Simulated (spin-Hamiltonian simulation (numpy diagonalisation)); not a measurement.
# A muon bound to an electron: polarisation and precession

Computed from the exact levels of a muon and an electron spin that couple to one another. The muon's hyperfine coupling is 3720 MHz, the same in all directions. In the right-hand plot larger points have a larger amplitude, and those under 0.02 are left out.

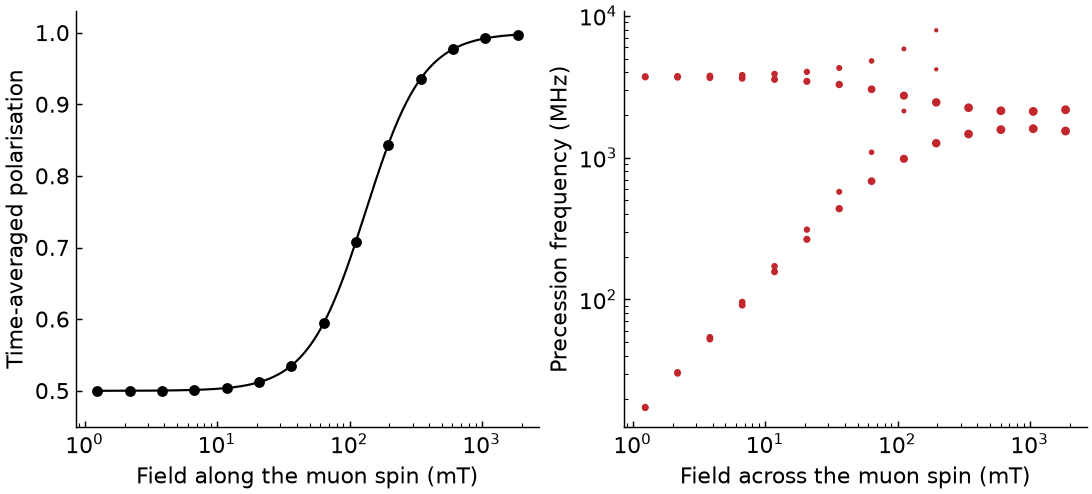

At low field half of the polarisation is lost to oscillations between muon and electron. A field along the spin restores it: P = 1/2 + x²/(2(1 + x²)) with x = B/B₀ (the line). B₀ is the hyperfine coupling over the summed gyromagnetic ratios, 132 mT here, and there P is 0.75. At 1860 mT across the spin two frequencies remain, 1541.9 and 2178.1 MHz; their sum is the hyperfine coupling.
